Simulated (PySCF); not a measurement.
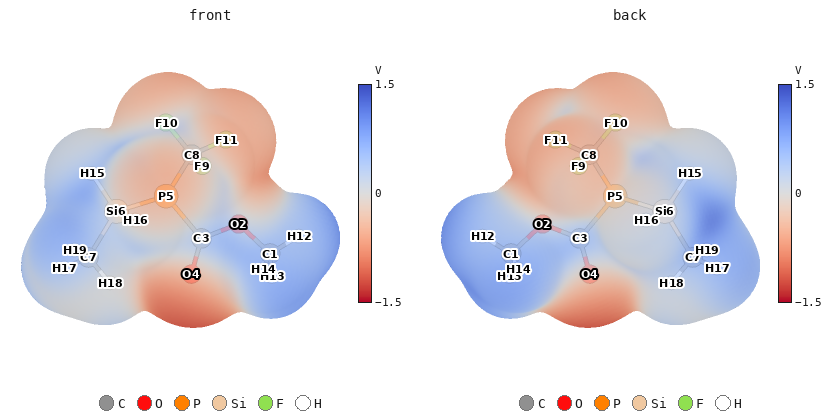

C4H8F3O2PSi (SMILES COC(=O)P([SiH2]C)C(F)(F)F). The electrostatic potential painted on the density surface at 0.001 e/bohr³, seen from the front and from behind; red is negative and blue positive.

Geometry: GFN2-xTB.

The calculation used PBE0/pcSseg-1, SCF density, gas phase, non-relativistic in PySCF.

```yaml
atoms:
  - { symbol: C, position_ang: [3.1633, 0.2127, -0.2197] }
  - { symbol: O, position_ang: [1.8783, 0.7303, 0.1141] }
  - { symbol: C, position_ang: [0.9736, -0.1297, 0.5523] }
  - { symbol: O, position_ang: [1.1322, -1.3115, 0.7120] }
  - { symbol: P, position_ang: [-0.5830, 0.7329, 0.9977] }
  - { symbol: Si, position_ang: [-1.9789, -0.4999, -0.3274] }
  - { symbol: C, position_ang: [-2.1715, -2.1408, 0.5963] }
  - { symbol: C, position_ang: [-0.4202, 2.1790, -0.1920] }
  - { symbol: F, position_ang: [-0.0530, 1.8382, -1.4418] }
  - { symbol: F, position_ang: [-1.6111, 2.7924, -0.3174] }
  - { symbol: F, position_ang: [0.4447, 3.1078, 0.2210] }
  - { symbol: H, position_ang: [3.7877, 1.0767, -0.4302] }
  - { symbol: H, position_ang: [3.5632, -0.3634, 0.6161] }
  - { symbol: H, position_ang: [3.0894, -0.4316, -1.0975] }
  - { symbol: H, position_ang: [-3.1999, 0.3115, -0.3798] }
  - { symbol: H, position_ang: [-1.4049, -0.6666, -1.6694] }
  - { symbol: H, position_ang: [-2.8098, -2.8271, 0.0495] }
  - { symbol: H, position_ang: [-1.2017, -2.6134, 0.7347] }
  - { symbol: H, position_ang: [-2.6081, -1.9882, 1.5802] }
```

> Describe the electrostatic potential map.

The most negative region (about −1.1 V, or −25 kcal/mol for a unit charge) lies over O4, the most positive (about +1.1 V, or +25 kcal/mol for a unit charge) over Si6. O4 is a likely acceptor of a hydrogen bond.

The PBE0/pcSseg-1 NMR shielding run behind this (19 atoms in its input) took 3.5 min on one thread (processor not recorded).
